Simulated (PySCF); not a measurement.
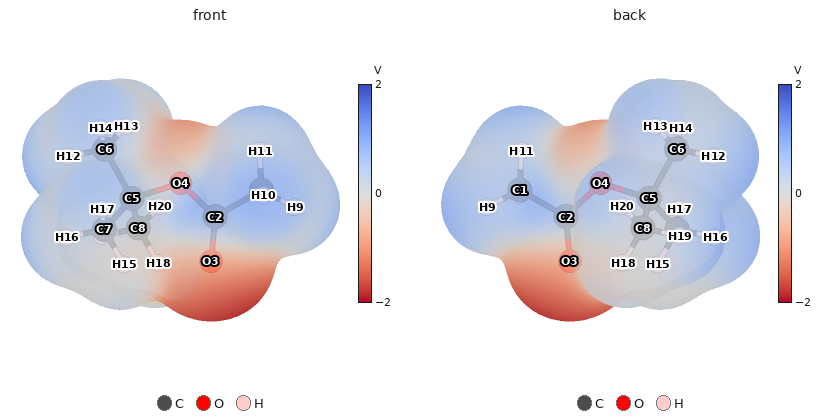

*C₆H₁₂O₂ (tert-butyl acetate). The molecular electrostatic potential painted on the density surface at 0.002 e/bohr³, seen from the front and from behind; red is negative and blue positive.*

Geometry: GFN2-xTB.

Computed with PBE0/pcSseg-1, SCF density, gas phase, non-relativistic in PySCF 2.14.0.

```xyz
20

C     2.9634    0.0418   -0.3310
C     1.5898   -0.4713    0.0349
O     1.3945   -1.4950    0.6375
O     0.6560    0.3718   -0.3948
C    -0.7558    0.1332   -0.1549
C    -1.4532    1.3299   -0.8024
C    -1.0343    0.0993    1.3474
C    -1.1903   -1.1688   -0.8263
H     3.5570   -0.7741   -0.7343
H     3.4510    0.4004    0.5733
H     2.8863    0.8521   -1.0486
H    -2.5298    1.2323   -0.6994
H    -1.2006    1.3830   -1.8581
H    -1.1333    2.2518   -0.3242
H    -0.5425   -0.7553    1.8036
H    -2.1040    0.0237    1.5201
H    -0.6656    1.0096    1.8159
H    -0.6882   -2.0158   -0.3674
H    -2.2641   -1.2937   -0.7186
H    -0.9413   -1.1444   -1.8853
```

Describe the electrostatic potential map.

The most negative region (about −1.8 V) lies over O3, the most positive (about +0.8 V) over H10 and H12. O3 is a likely acceptor of a hydrogen bond.

What dipole moment does the calculation give?

Its dipole moment is 1.91 D.

Timing: the PBE0/pcSseg-1 NMR shielding run behind this (20 atoms in its input) took 33 s (wall time) on one thread of Arm Neoverse V2, with a peak memory of 0.82 GiB. The host was shared with other jobs, which can slow a run.
